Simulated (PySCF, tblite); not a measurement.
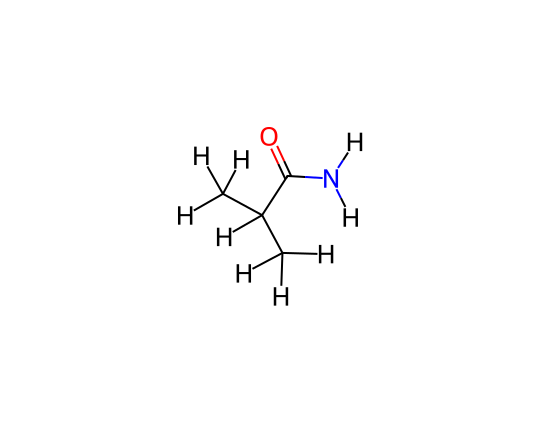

A structural formula.

**Give its SMILES.**

CC(C)C(N)=O

**Give the formula, hydrogens included.**

C4H9NO.

**An optimisation with GFN2-xTB gave a structure of which point group?**

C1. Other conformers may differ.

The parts below concern this one geometry. Atoms keep their numbers from picture to picture. The geometry was computed by an optimisation with GFN2-xTB. A GFN2-xTB frequency run at this geometry shows a minimum.

### Shape

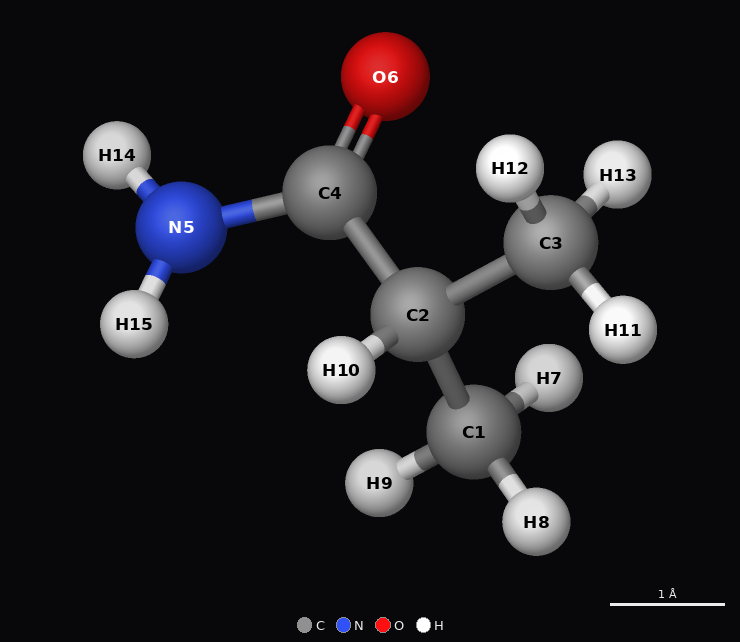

Atoms carry their numbers in the input. A GFN2-xTB frequency run at this geometry shows a minimum.

**How are the neighbours of atom 2 arranged?**

C2 has 4 neighbours (C1 at 1.53, C3 at 1.52, C4 at 1.53, H10 at 1.10 Å); the arrangement is tetrahedral.

**Describe the coordination of atom 3.**

C3 has 4 neighbours (C2 at 1.52, H11 at 1.09, H12 at 1.09, H13 at 1.09 Å); the arrangement is tetrahedral.

**Describe the coordination of atom 5.**

N5 has 3 neighbours (C4 at 1.36, H14 at 1.01, H15 at 1.00 Å); the arrangement is trigonal planar.

**What is the geometry at C1?**

C1 has 4 neighbours (C2 at 1.53, H7 at 1.09, H8 at 1.09, H9 at 1.09 Å); the arrangement is tetrahedral.

**What is the dihedral angle C3–C2–C4–O6?**

28° in size, that is syn (eclipsed).

### Charges

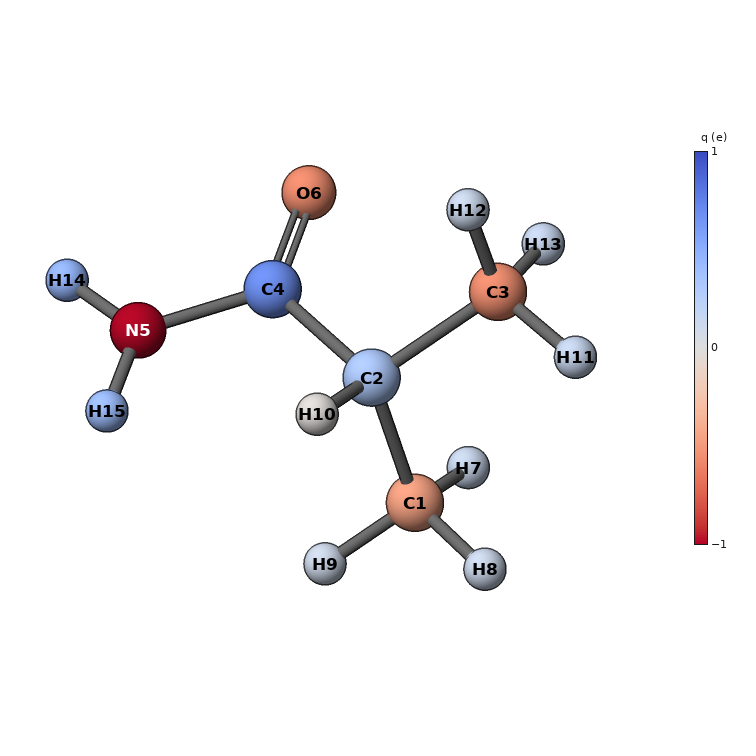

Atoms are coloured by their ESP-fitted charges. A GFN2-xTB frequency run at this geometry shows a minimum. Level of theory: PBE0/pcSseg-1, gas phase (PySCF 2.14.0).

List the ESP-fitted charges.

```json
{"atom": "C1", "value (e)": "−0.45"}
{"atom": "C2", "value (e)": "0.30"}
{"atom": "C3", "value (e)": "−0.54"}
{"atom": "C4", "value (e)": "0.67"}
{"atom": "N5", "value (e)": "−0.99"}
{"atom": "O6", "value (e)": "−0.55"}
{"atom": "H7", "value (e)": "0.13"}
{"atom": "H8", "value (e)": "0.12"}
{"atom": "H9", "value (e)": "0.10"}
{"atom": "H10", "value (e)": "−0.02"}
{"atom": "H11", "value (e)": "0.14"}
{"atom": "H12", "value (e)": "0.12"}
{"atom": "H13", "value (e)": "0.14"}
{"atom": "H14", "value (e)": "0.43"}
{"atom": "H15", "value (e)": "0.40"}
```

### NMR shielding

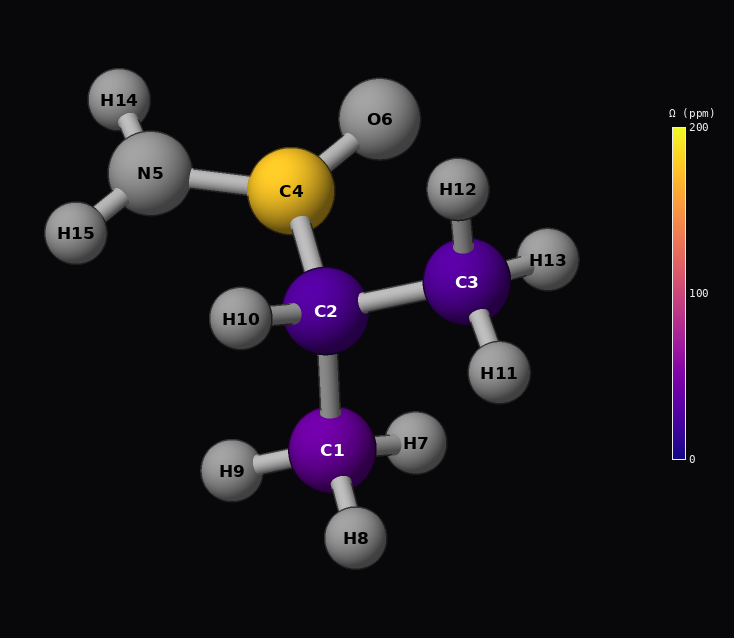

The C atoms are coloured by the span of their shielding tensor. A GFN2-xTB frequency run at this geometry shows a minimum. Properties computed with GIAO PBE0/pcSseg-1 NMR shielding, non-relativistic, gas phase (PySCF 2.14.0). Principal shieldings σ11 ≤ σ22 ≤ σ33, span Ω = σ33 − σ11, skew κ = 3(σiso − σ22)/Ω.

**Which C atom has the most anisotropic shielding?**

C4, with a span of 177 ppm.

Give the shielding tensors of the C atoms.

```json
{"atom": "C1", "σ11": "143.6", "σ22": "157.1", "σ33": "187.0", "σiso": "162.5", "Ω": "43.4", "κ": "0.38"}
{"atom": "C2", "σ11": "136.0", "σ22": "144.6", "σ33": "166.2", "σiso": "148.9", "Ω": "30.1", "κ": "0.43"}
{"atom": "C3", "σ11": "154.4", "σ22": "162.0", "σ33": "186.3", "σiso": "167.5", "Ω": "31.9", "κ": "0.52"}
{"atom": "C4", "σ11": "−81.3", "σ22": "14.0", "σ33": "96.0", "σiso": "9.6", "Ω": "177.3", "κ": "−0.08"}
```

Shieldings and span in ppm.

### Dipole moment

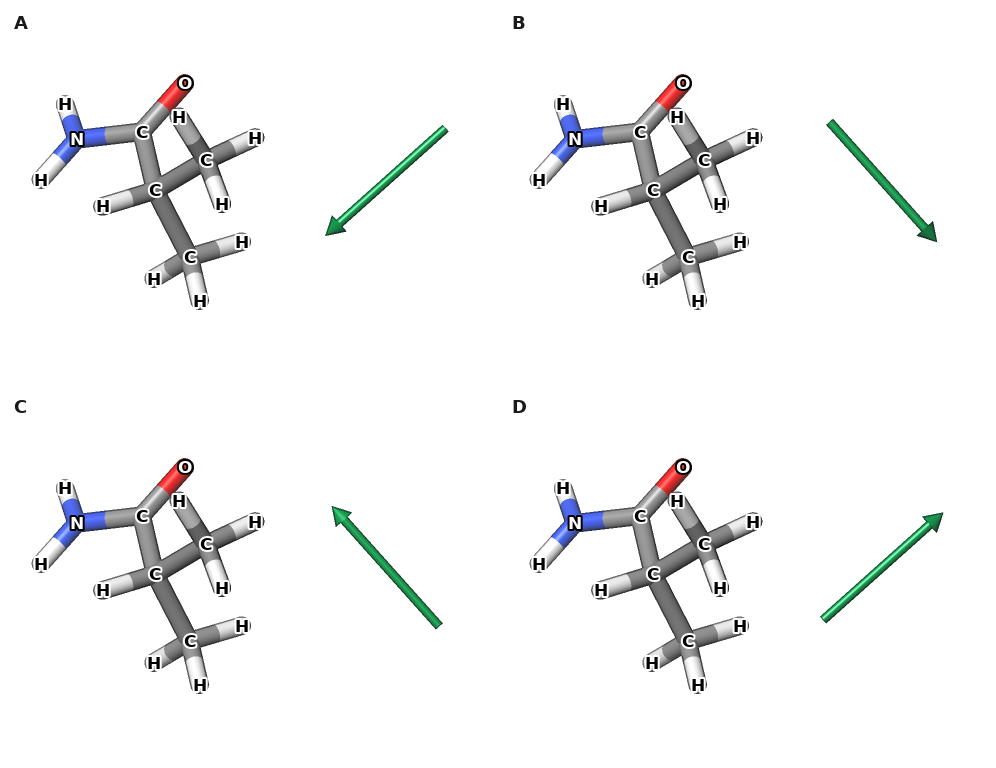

The same molecule four times, each with an arrow. A GFN2-xTB frequency run at this geometry shows a minimum. Level of theory: PBE0/pcSseg-1, gas phase (PySCF 2.14.0).

**Which arrow points along the dipole moment, from the negative to the positive end?**

A. The dipole moment is 3.71 D.

Timing: one of the runs behind this, the PBE0/pcSseg-1 NMR shielding run (15 atoms in its input), took 17 s on one thread (processor not recorded).
